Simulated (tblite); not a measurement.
**Geometry relaxation of C$_{5}$H$_{10}$**

- system: C$_{5}$H$_{10}$
- method: GFN2-xTB geometry optimisation, gas phase (tblite 0.8.0)

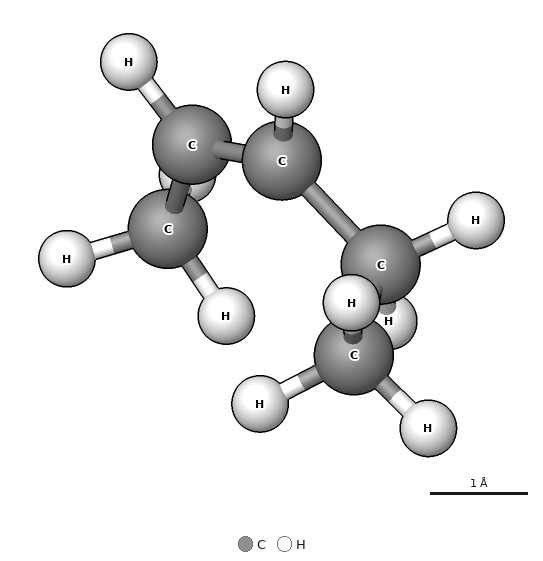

Fig. 1: The structure as given in the input (ball-and-stick view, seen at a tilt). Bond lengths as drawn: C–C 1.33 to 1.51 Å and C–H 1.08 to 1.10 Å.

**The input**
```
{"job": {"xc": "GFN2-xTB", "basis": "xTB", "kind": "relax"}, "charge": 0, "multiplicity": 1}
C      2.073600    -0.521400    -0.276600
C      1.275100     0.753200    -0.390100
C      0.035800     0.972500     0.047200
C     -0.887500     0.030200     0.750300
C     -2.055700    -0.392300    -0.115500
H      2.413600    -0.813600    -1.271700
H      1.491100    -1.350800     0.125800
H      2.945100    -0.356700     0.368100
H      1.807400     1.565900    -0.870300
H     -0.394200     1.967200    -0.125400
H     -0.362700    -0.872600     1.103500
H     -1.273700     0.516600     1.659500
H     -2.644300     0.480400    -0.432100
H     -1.702300    -0.916400    -1.021600
H     -2.725800    -1.054200     0.427100
```

The first line tells a small driver script what to run in tblite; the rest is the geometry in Å.

Run as:
```bash
OMP_NUM_THREADS=1 python <driver script> task.json out
```

**Output**
```
step      E/eV     max force
  0    -429.19671    0.814
  1    -429.21727    0.293
  2    -429.22088    0.233
  3    -429.22487    0.147
  4    -429.22645    0.089
  5    -429.22694    0.067
  6    -429.22740    0.040
  7    -429.22757    0.032
  8    -429.22757    0.032
  9    -429.22765    0.027
 10    -429.22786    0.052
 11    -429.22800    0.053
 12    -429.22826    0.058
 13    -429.22848    0.041
 14    -429.22873    0.044
 15    -429.22899    0.039
 16    -429.22919    0.046
 17    -429.22931    0.029
 18    -429.22936    0.021
 19    -429.22940    0.017
 20    -429.22944    0.017
 21    -429.22947    0.014
 22    -429.22949    0.012
 23    -429.22951    0.011
 24    -429.22953    0.011
 25    -429.22954    0.009
 26    -429.22955    0.007
 27    -429.22955    0.007
 28    -429.22956    0.007
 29    -429.22957    0.007
 30    -429.22957    0.006
 31    -429.22958    0.006
 32    -429.22959    0.005
 33    -429.22959    0.006
 34    -429.22959    0.005
 35    -429.22960    0.005
 36    -429.22960    0.005
 37    -429.22960    0.005
 38    -429.22961    0.005
 39    -429.22961    0.005
 40    -429.22962    0.006
 41    -429.22962    0.005
 42    -429.22963    0.005
 43    -429.22963    0.006
 44    -429.22964    0.007
 45    -429.22964    0.009
 46    -429.22965    0.009
 47    -429.22966    0.008
 48    -429.22967    0.008
 49    -429.22968    0.006
 50    -429.22968    0.007
 51    -429.22969    0.007
 52    -429.22970    0.007
 53    -429.22970    0.007
 54    -429.22971    0.009
 55    -429.22973    0.013
 56    -429.22976    0.015
 57    -429.22978    0.013
 58    -429.22980    0.010
 59    -429.22982    0.012
 60    -429.22984    0.013
 61    -429.22987    0.011
 62    -429.22988    0.010
 63    -429.22989    0.009
 64    -429.22991    0.010
 65    -429.22992    0.009
 66    -429.22993    0.005
 67    -429.22993    0.005
 68    -429.22993    0.005
 69    -429.22993    0.005
 70    -429.22994    0.005
 71    -429.22994    0.003
```

**Trajectory as extended XYZ (Å, eV, eV/Å), 12 frames, from step=0 to step=71**
```
15
Properties=species:S:1:pos:R:3:forces:R:3 step=0 energy=-429.19671
C     2.0736   -0.5214   -0.2766   -0.2260   0.1940   0.0050
C     1.2751    0.7532   -0.3901   -0.2910  -0.3170   0.3170
C     0.0358    0.9725    0.0472    0.3010   0.3730  -0.2490
C    -0.8875    0.0302    0.7503    0.3340  -0.3140   0.6650
C    -2.0557   -0.3923   -0.1155   -0.3470   0.0400  -0.7350
H     2.4136   -0.8136   -1.2717    0.1150   0.0530   0.0990
H     1.4911   -1.3508    0.1258    0.0300   0.1920   0.0180
H     2.9451   -0.3567    0.3681   -0.1500  -0.0500  -0.2080
H     1.8074    1.5659   -0.8703   -0.0290  -0.0550  -0.0040
H    -0.3942    1.9672   -0.1254    0.1280  -0.3890   0.0520
H    -0.3627   -0.8726    1.1035   -0.0110   0.2580  -0.2230
H    -1.2737    0.5166    1.6595    0.0430   0.0510  -0.2090
H    -2.6443    0.4804   -0.4321    0.2220  -0.2230   0.0320
H    -1.7023   -0.9164   -1.0216   -0.1580   0.2520   0.4140
H    -2.7258   -1.0542    0.4271    0.0400  -0.0640   0.0280
15
Properties=species:S:1:pos:R:3:forces:R:3 step=6 energy=-429.22740
C     2.0616   -0.5173   -0.2777    0.0000  -0.0100   0.0170
C     1.2687    0.7446   -0.3790    0.0190  -0.0150  -0.0240
C     0.0371    0.9709    0.0514   -0.0210   0.0180  -0.0110
C    -0.8815    0.0240    0.7611    0.0160   0.0040   0.0040
C    -2.0599   -0.3895   -0.1215   -0.0160  -0.0150  -0.0340
H     2.4228   -0.8052   -1.2648   -0.0200  -0.0010  -0.0060
H     1.4837   -1.3390    0.1329   -0.0200  -0.0020   0.0060
H     2.9361   -0.3571    0.3530    0.0080   0.0080   0.0200
H     1.8001    1.5529   -0.8683   -0.0190  -0.0030  -0.0060
H    -0.3912    1.9501   -0.1242   -0.0260   0.0050   0.0030
H    -0.3481   -0.8679    1.0884    0.0210  -0.0080  -0.0020
H    -1.2722    0.5262    1.6505    0.0100  -0.0080   0.0250
H    -2.6331    0.4801   -0.4374    0.0310   0.0050   0.0150
H    -1.7063   -0.9063   -1.0112    0.0160   0.0090   0.0010
H    -2.7222   -1.0584    0.4248    0.0000   0.0130  -0.0090
15
Properties=species:S:1:pos:R:3:forces:R:3 step=12 energy=-429.22826
C     2.0599   -0.5174   -0.2747   -0.0150  -0.0040  -0.0060
C     1.2669    0.7438   -0.3821   -0.0450   0.0260   0.0250
C     0.0351    0.9724    0.0486    0.0090  -0.0150   0.0190
C    -0.8788    0.0233    0.7613   -0.0010  -0.0220   0.0240
C    -2.0568   -0.3900   -0.1230    0.0090   0.0130   0.0110
H     2.4165   -0.8070   -1.2626    0.0170  -0.0060  -0.0090
H     1.4805   -1.3383    0.1346   -0.0210  -0.0050   0.0260
H     2.9343   -0.3567    0.3569   -0.0090   0.0050  -0.0040
H     1.7959    1.5519   -0.8722    0.0110   0.0090  -0.0270
H    -0.3980    1.9504   -0.1244    0.0020  -0.0080  -0.0140
H    -0.3431   -0.8679    1.0872    0.0240  -0.0110  -0.0140
H    -1.2676    0.5206    1.6550    0.0050   0.0000  -0.0080
H    -2.6250    0.4832   -0.4347    0.0050   0.0200  -0.0180
H    -1.7010   -0.9047   -1.0127    0.0050   0.0060   0.0010
H    -2.7234   -1.0557    0.4210    0.0060  -0.0090  -0.0050
15
Properties=species:S:1:pos:R:3:forces:R:3 step=19 energy=-429.22940
C     2.0511   -0.5166   -0.2718    0.0080  -0.0010   0.0000
C     1.2616    0.7465   -0.3848   -0.0140   0.0010  -0.0050
C     0.0324    0.9738    0.0518    0.0010  -0.0060   0.0010
C    -0.8726    0.0181    0.7661   -0.0040   0.0010   0.0040
C    -2.0496   -0.3868   -0.1232    0.0090   0.0040   0.0040
H     2.4098   -0.8123   -1.2572    0.0020  -0.0070  -0.0050
H     1.4703   -1.3338    0.1439   -0.0100   0.0050   0.0020
H     2.9247   -0.3544    0.3597    0.0120   0.0070   0.0070
H     1.7884    1.5497   -0.8858    0.0020   0.0020  -0.0090
H    -0.4090    1.9466   -0.1285    0.0060   0.0000   0.0050
H    -0.3296   -0.8730    1.0812   -0.0160   0.0030  -0.0030
H    -1.2596    0.5093    1.6636    0.0020  -0.0100   0.0010
H    -2.6088    0.4923   -0.4360   -0.0050  -0.0010  -0.0010
H    -1.6909   -0.8986   -1.0132    0.0050  -0.0010  -0.0060
H    -2.7227   -1.0528    0.4123    0.0020   0.0040   0.0030
15
Properties=species:S:1:pos:R:3:forces:R:3 step=25 energy=-429.22954
C     2.0513   -0.5161   -0.2716   -0.0010   0.0010   0.0000
C     1.2606    0.7464   -0.3871    0.0040  -0.0030  -0.0020
C     0.0326    0.9734    0.0531    0.0030   0.0020   0.0000
C    -0.8725    0.0174    0.7673    0.0060   0.0020  -0.0010
C    -2.0483   -0.3855   -0.1239    0.0020   0.0010   0.0040
H     2.4100   -0.8155   -1.2562   -0.0010  -0.0010   0.0060
H     1.4674   -1.3304    0.1460    0.0090   0.0000   0.0020
H     2.9248   -0.3521    0.3605   -0.0040   0.0000  -0.0040
H     1.7863    1.5490   -0.8909   -0.0060  -0.0010  -0.0020
H    -0.4086    1.9463   -0.1268    0.0000   0.0000   0.0060
H    -0.3318   -0.8756    1.0800   -0.0020   0.0000   0.0000
H    -1.2589    0.5055    1.6667    0.0000   0.0000  -0.0040
H    -2.6080    0.4933   -0.4369   -0.0010   0.0010   0.0000
H    -1.6880   -0.8969   -1.0137   -0.0020   0.0020  -0.0010
H    -2.7213   -1.0514    0.4116   -0.0050  -0.0040  -0.0030
15
Properties=species:S:1:pos:R:3:forces:R:3 step=32 energy=-429.22959
C     2.0516   -0.5160   -0.2715    0.0000   0.0010   0.0000
C     1.2600    0.7458   -0.3887    0.0020  -0.0030   0.0020
C     0.0331    0.9732    0.0540   -0.0020  -0.0010  -0.0020
C    -0.8723    0.0170    0.7674   -0.0010   0.0000   0.0010
C    -2.0483   -0.3849   -0.1240   -0.0020   0.0000  -0.0030
H     2.4103   -0.8176   -1.2553   -0.0010   0.0000   0.0020
H     1.4696   -1.3303    0.1488    0.0030   0.0030  -0.0010
H     2.9250   -0.3498    0.3600   -0.0010   0.0030  -0.0040
H     1.7840    1.5485   -0.8942    0.0000  -0.0050   0.0020
H    -0.4080    1.9466   -0.1234    0.0000   0.0000  -0.0010
H    -0.3327   -0.8767    1.0796    0.0020  -0.0010   0.0010
H    -1.2587    0.5050    1.6666   -0.0020   0.0000   0.0040
H    -2.6079    0.4940   -0.4366   -0.0010   0.0040   0.0010
H    -1.6881   -0.8953   -1.0143    0.0010   0.0000  -0.0040
H    -2.7220   -1.0516    0.4097    0.0000   0.0000   0.0020
15
Properties=species:S:1:pos:R:3:forces:R:3 step=38 energy=-429.22961
C     2.0521   -0.5160   -0.2713    0.0020  -0.0030   0.0010
C     1.2593    0.7447   -0.3889    0.0020   0.0010  -0.0020
C     0.0326    0.9725    0.0542    0.0010   0.0010   0.0020
C    -0.8728    0.0166    0.7677   -0.0020  -0.0010   0.0000
C    -2.0486   -0.3843   -0.1244   -0.0020   0.0000  -0.0010
H     2.4101   -0.8188   -1.2549   -0.0010   0.0000  -0.0030
H     1.4721   -1.3303    0.1511    0.0000  -0.0030   0.0040
H     2.9261   -0.3469    0.3583    0.0040   0.0000   0.0010
H     1.7831    1.5466   -0.8952    0.0010   0.0050  -0.0010
H    -0.4078    1.9463   -0.1225   -0.0020   0.0000  -0.0040
H    -0.3327   -0.8769    1.0799   -0.0010  -0.0030   0.0000
H    -1.2594    0.5042    1.6671   -0.0010   0.0000   0.0020
H    -2.6079    0.4954   -0.4358    0.0000  -0.0020   0.0010
H    -1.6884   -0.8937   -1.0157    0.0000   0.0030   0.0020
H    -2.7224   -1.0516    0.4086    0.0010   0.0010  -0.0010
15
Properties=species:S:1:pos:R:3:forces:R:3 step=45 energy=-429.22964
C     2.0539   -0.5160   -0.2705    0.0000   0.0020   0.0010
C     1.2593    0.7436   -0.3888   -0.0030   0.0030   0.0050
C     0.0327    0.9714    0.0549   -0.0030  -0.0030  -0.0010
C    -0.8735    0.0159    0.7685   -0.0020  -0.0020  -0.0050
C    -2.0494   -0.3829   -0.1249    0.0000   0.0010   0.0010
H     2.4077   -0.8208   -1.2551    0.0000  -0.0020   0.0000
H     1.4776   -1.3303    0.1571   -0.0020   0.0040   0.0020
H     2.9305   -0.3434    0.3546    0.0040  -0.0020  -0.0010
H     1.7821    1.5460   -0.8959   -0.0010  -0.0020   0.0000
H    -0.4088    1.9443   -0.1247    0.0010  -0.0020   0.0020
H    -0.3346   -0.8789    1.0796   -0.0010   0.0030  -0.0010
H    -1.2609    0.5027    1.6682    0.0070  -0.0010  -0.0060
H    -2.6088    0.4978   -0.4335    0.0010  -0.0030   0.0000
H    -1.6889   -0.8896   -1.0176   -0.0030   0.0030   0.0050
H    -2.7233   -1.0517    0.4063    0.0030   0.0020  -0.0030
15
Properties=species:S:1:pos:R:3:forces:R:3 step=51 energy=-429.22969
C     2.0566   -0.5153   -0.2686   -0.0020   0.0010   0.0000
C     1.2596    0.7428   -0.3872    0.0010   0.0010  -0.0030
C     0.0320    0.9689    0.0545    0.0020   0.0010  -0.0020
C    -0.8744    0.0140    0.7680    0.0040   0.0020   0.0010
C    -2.0511   -0.3810   -0.1254    0.0020  -0.0010   0.0010
H     2.4033   -0.8242   -1.2546   -0.0030  -0.0020   0.0030
H     1.4834   -1.3278    0.1668    0.0010   0.0020   0.0020
H     2.9381   -0.3400    0.3489   -0.0030   0.0010  -0.0010
H     1.7801    1.5452   -0.8965    0.0050   0.0010   0.0030
H    -0.4106    1.9410   -0.1268    0.0010   0.0000   0.0010
H    -0.3369   -0.8818    1.0781    0.0010  -0.0010  -0.0030
H    -1.2592    0.5012    1.6684   -0.0010  -0.0010   0.0010
H    -2.6104    0.5007   -0.4307   -0.0030   0.0010   0.0010
H    -1.6904   -0.8838   -1.0199   -0.0020  -0.0040  -0.0060
H    -2.7244   -1.0521    0.4029   -0.0040  -0.0020   0.0030
15
Properties=species:S:1:pos:R:3:forces:R:3 step=58 energy=-429.22980
C     2.0610   -0.5129   -0.2633    0.0050  -0.0060  -0.0010
C     1.2617    0.7430   -0.3862    0.0040  -0.0050   0.0050
C     0.0321    0.9647    0.0520    0.0000   0.0060  -0.0010
C    -0.8745    0.0088    0.7642    0.0000   0.0010  -0.0050
C    -2.0557   -0.3780   -0.1273   -0.0040   0.0030  -0.0010
H     2.3881   -0.8381   -1.2507   -0.0010  -0.0030  -0.0040
H     1.4969   -1.3181    0.1966    0.0020   0.0000   0.0020
H     2.9547   -0.3274    0.3329    0.0000   0.0010   0.0040
H     1.7830    1.5461   -0.8940   -0.0090  -0.0020   0.0020
H    -0.4127    1.9353   -0.1307   -0.0030   0.0080  -0.0010
H    -0.3395   -0.8903    1.0691    0.0030  -0.0010  -0.0090
H    -1.2541    0.4935    1.6684   -0.0050  -0.0040  -0.0040
H    -2.6163    0.5066   -0.4215   -0.0010   0.0070  -0.0010
H    -1.7011   -0.8724   -1.0291    0.0030  -0.0030   0.0070
H    -2.7282   -1.0529    0.3977    0.0060  -0.0030   0.0060
15
Properties=species:S:1:pos:R:3:forces:R:3 step=64 energy=-429.22991
C     2.0648   -0.5117   -0.2590   -0.0020   0.0000   0.0030
C     1.2633    0.7427   -0.3841   -0.0010   0.0020   0.0000
C     0.0320    0.9633    0.0498   -0.0040  -0.0010   0.0030
C    -0.8743    0.0056    0.7595   -0.0070  -0.0020  -0.0020
C    -2.0598   -0.3751   -0.1287   -0.0020  -0.0020  -0.0030
H     2.3757   -0.8498   -1.2475    0.0010   0.0040   0.0040
H     1.5079   -1.3108    0.2200    0.0030  -0.0030   0.0000
H     2.9671   -0.3184    0.3216    0.0010  -0.0030  -0.0030
H     1.7836    1.5467   -0.8910    0.0020   0.0000  -0.0040
H    -0.4140    1.9335   -0.1336    0.0030   0.0010  -0.0010
H    -0.3400   -0.8964    1.0569    0.0010   0.0020  -0.0030
H    -1.2515    0.4856    1.6670    0.0030  -0.0010   0.0040
H    -2.6212    0.5122   -0.4147    0.0020  -0.0100  -0.0010
H    -1.7092   -0.8656   -1.0344   -0.0030   0.0050   0.0040
H    -2.7289   -1.0536    0.3965    0.0030   0.0090  -0.0020
15
Properties=species:S:1:pos:R:3:forces:R:3 step=71 energy=-429.22994
C     2.0668   -0.5109   -0.2561    0.0000   0.0010   0.0010
C     1.2638    0.7424   -0.3827   -0.0010   0.0010  -0.0010
C     0.0316    0.9624    0.0492    0.0010  -0.0010  -0.0010
C    -0.8748    0.0038    0.7575    0.0000   0.0000   0.0000
C    -2.0622   -0.3734   -0.1296   -0.0010   0.0010   0.0000
H     2.3694   -0.8549   -1.2452    0.0000   0.0010   0.0010
H     1.5153   -1.3077    0.2330    0.0000   0.0000  -0.0010
H     2.9745   -0.3136    0.3146    0.0000   0.0010   0.0000
H     1.7836    1.5461   -0.8909    0.0010   0.0000   0.0000
H    -0.4145    1.9323   -0.1355    0.0010  -0.0020   0.0000
H    -0.3404   -0.8996    1.0503    0.0000   0.0000  -0.0010
H    -1.2492    0.4808    1.6680    0.0000  -0.0010   0.0000
H    -2.6242    0.5141   -0.4122    0.0000   0.0020  -0.0010
H    -1.7137   -0.8610   -1.0374    0.0000  -0.0020   0.0020
H    -2.7303   -1.0528    0.3951   -0.0010   0.0000   0.0000
```

**Results in brief**

| quantity | value |
| --- | --- |
| outcome | converged |
| total energy | −429.2299 eV |
| hardware | 1 CPU thread, shared host |
| peak memory | 0.19 GiB |

Timing: the GFN2-xTB geometry optimisation behind this (15 atoms in its input) needed 0.34 s on one thread of Intel Xeon Platinum 8375C. The machine was shared, so the time is rough.
